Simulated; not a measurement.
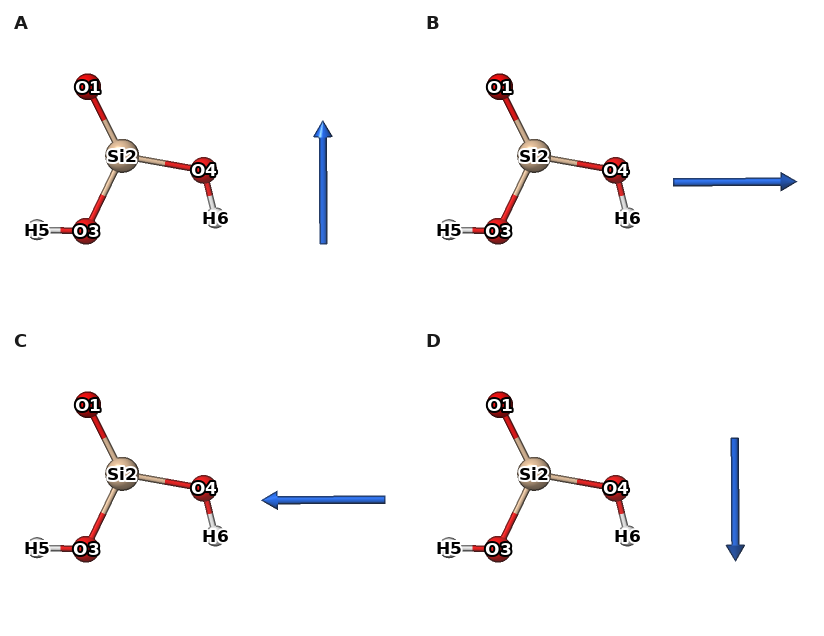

The same molecule four times, each with an arrow. The geometry was computed by an optimisation with PBE-D4/def2-SVP. No frequency run is at hand to confirm it as a minimum. Method: RKS PBE-D4/def2-SVP.

Which arrow points along the dipole moment, from the negative to the positive end?

D. The dipole moment is 4.00 D; it points from the side of O1 to the side of O3, H5 (the outermost atoms at the two ends).

The run behind this (6 atoms in its input) took 9.5 s (wall time) on 2 threads of Arm Neoverse V2. The host was shared, so the time is rough. The program was a development build.
